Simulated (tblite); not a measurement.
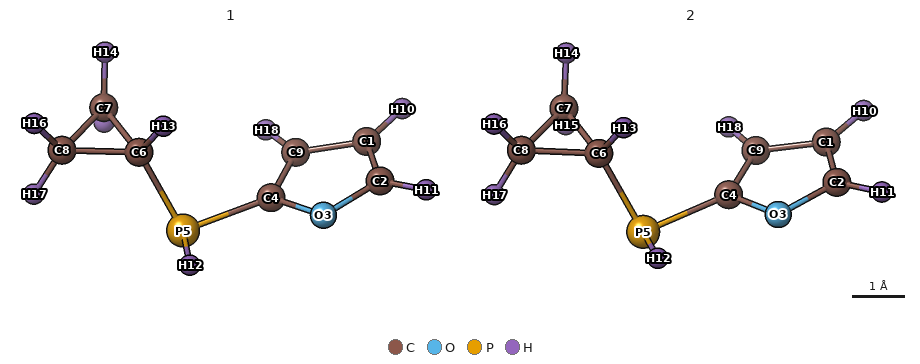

Two geometries of C₇H₉OP, drawn at one scale. One is the start of a relaxation, the other its converged end. Style: ball-and-stick. Shown from a free direction.

These are results of tblite, GFN2-xTB geometry optimisation, gas phase, not measurements. 

### Which one is relaxed?

Structure 2 is the relaxed one. H12 moves most after the best rigid fit: 0.21 Å. Largest moves by element: H 0.21 Å, O 0.11 Å, C 0.09 Å, P 0.03 Å. Some distances before and after: O3–C4 1.379 → 1.351 Å, C8–H16 1.097 → 1.080 Å, C2–H11 1.089 → 1.072 Å, P5–H12 1.415 → 1.399 Å. Bond angles that change, for instance: C4–P5–H12 98.5° → 93.0°, O3–C4–P5 123.4° → 118.0°, P5–C4–C9 127.0° → 131.9°. Over 36 geometry steps the energy falls by 0.104 eV.
